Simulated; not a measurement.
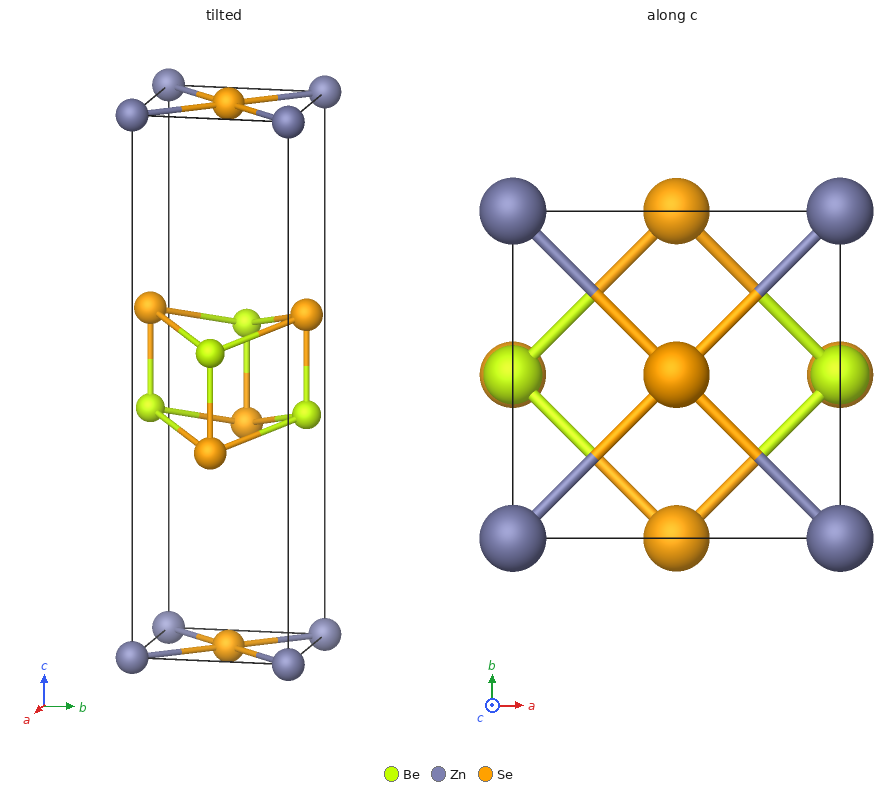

Crystal structure, ball-and-stick style, seen slightly off an axis and along the c axis. The conventional unit cell is outlined; an atom on or near a face, edge or corner is repeated at each equivalent position. Cell: a = 3.47 Å, b = 3.47 Å, c = 11.95 Å, α = 90.00°, β = 90.00°, γ = 90.00°.

Its origin is a structure type filled with these elements by a generator (whether the compound takes this form wasn't checked). Earlier steps of the study may have refined or changed the cell and positions. It was the input of a calculation with the program.

**Caption:**

The stoichiometry is Be₂ZnSe₃. The symmetry is that of P-4m2 (No. 115), on a primitive tetragonal lattice. In the cell are 2 Be, 1 Zn, 3 Se, which makes 1 formula unit. Each Be atom has five Se at about 2.2 to 2.5 Å around it. The neighbours of Zn are four Se in a square planar arrangement at about 2.5 Å. Se takes two kinds of site: 2g with five Be at about 2.2 to 2.5 Å; 1b with four Zn in a square planar arrangement at about 2.5 Å. The bonds build BeSe and ZnSe layers parallel to (001).

Theory: DFT PBE, scalar-relativistic, plane waves, PAW. Numerical settings: a 420 eV plane-wave basis, 12×12×4 k-points, Gaussian smearing of 0.1 eV, no spin polarisation.

**What is the band gap, if any?**

A metal: bands cross the Fermi level.

**What net charge does each kind of atom have (Bader)?**

Be +1.54 e; Zn +0.74 e; Se -1.54 to -0.74 e.

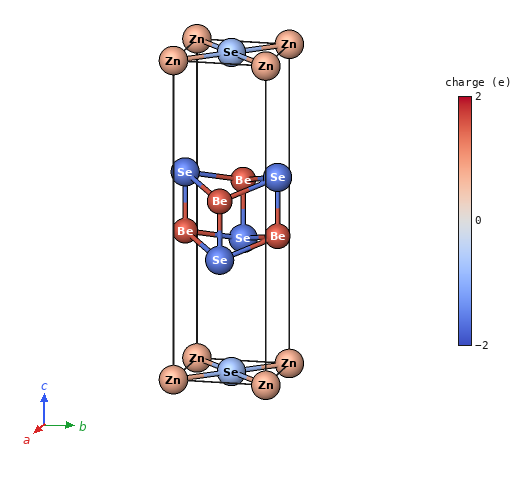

The atoms coloured by those charges. The run's cell of 6 atoms is drawn.

**Does this geometry sit at a stationary point of the energy?**

Yes. All forces vanish to within 0.01 eV/Å. The pressure is 0.0 GPa, close to zero.

Time and hardware: the PBE single point behind this (6 atoms in its input) took 78 s of wall time on one thread of AMD EPYC 9R45 (Zen 5), with a peak memory of 0.88 GiB. Command: `dft run input.yaml --threads 1 --pin off --max-ram 2560MiB --backend cpu --events-out ev --progress --plain --runs-dir out`. The host was shared, and the program was a development build.
